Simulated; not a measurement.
Te2MoCl (slab)

```
Mo Te Cl
1.0
     3.50460    0.00000    0.00000
    -1.75230    3.03507    0.00000
     0.00000    0.00000   20.63321
Mo Te Cl
1 2 1
Cartesian
  0.0000 0.0000 5.8167
  0.0000 2.0234 7.6333
  0.0000 2.0234 4.0000
  1.1682 1.3489 11.7832
```

A point of a scan over the structure, not its minimum; not relaxed (largest force 0.3 eV/Å); PAW files of the earlier set (soft_1); spin-polarised.

Method: DFT PBE+D3(BJ), scalar-relativistic, plane waves, PAW.

The density is the valence pseudo-density of a PAW calculation; it isn't the true density close to the nuclei.

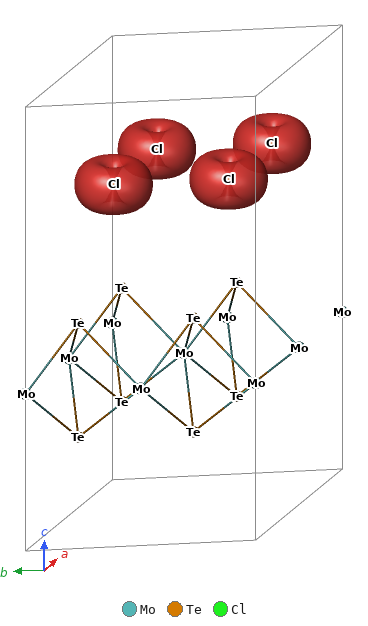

Figure 1. Isosurface of the spin density at +0.05 e/Å³ (red), seen at an oblique angle. Sticks mark near contacts.

### Describe the spin distribution.

The spin density sits on Cl: +0.9 μB in one cell of 4 atoms: a single local moment. The cell of the calculation (4 atoms) carries 0.9 μB of net spin moment.

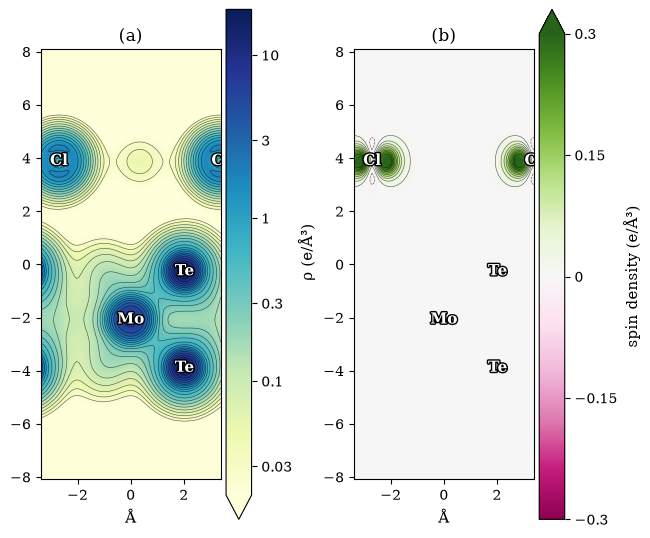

Figure 2. (a) valence charge density (pseudo); (b) spin density (up minus down) on the (110) plane of the calculation cell, a cut from vacuum to vacuum.

### Read the bonding off the picture.

The section cuts through Mo, Te and Cl sites.
Te–Mo (2.72 Å): ρ at the midpoint is about 0.45 e/Å³.
The density dies away to nearly zero in the vacuum.

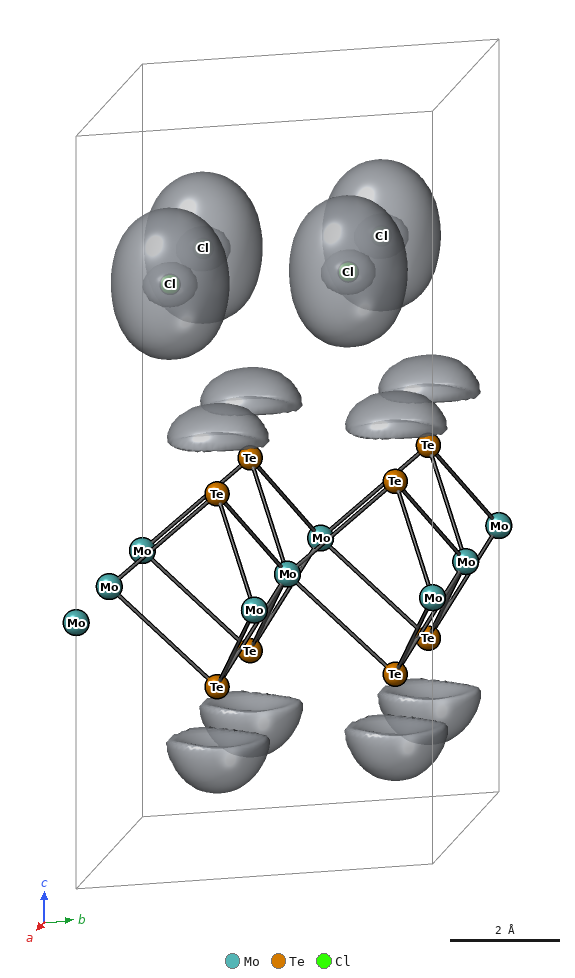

Figure 3. Isosurface of the ELF at 0.75 (grey), seen slightly off an axis. Core shells and regions of very low density are left out. Sticks mark near contacts.

### Where are the electrons localised?

The ELF exceeds this value in two lobes on Te, pointing away from the bonds (non-bonding electrons) and one region wrapped around Cl (its valence shell), counted in one cell of 4 atoms. Counts are for one cell; the picture repeats the cell along the surface. Along the contacts the grid gives the following. Te–Mo (2.72 Å): the ELF is about 0.55 at the midpoint. Cl–Cl (3.50 Å): the ELF is about 0.05 at the midpoint (no shared electron pair shows on this line).

### Does the calculation make it a metal, or give it a gap?

It is metallic or semimetallic at this level of theory: no gap opens.

The PBE+D3(BJ) single point behind this (4 atoms in its input) took 32 s on 2 threads of Intel Xeon Platinum 8259CL (Skylake/Cascade Lake), with a peak memory of 0.68 GiB. Launch command: `dft run input.yaml --threads 2 --pin off --max-ram 6144MiB --backend cpu --events-out ev --progress --plain --runs-dir out`. The host was shared, so the time is rough. The program was a development build.
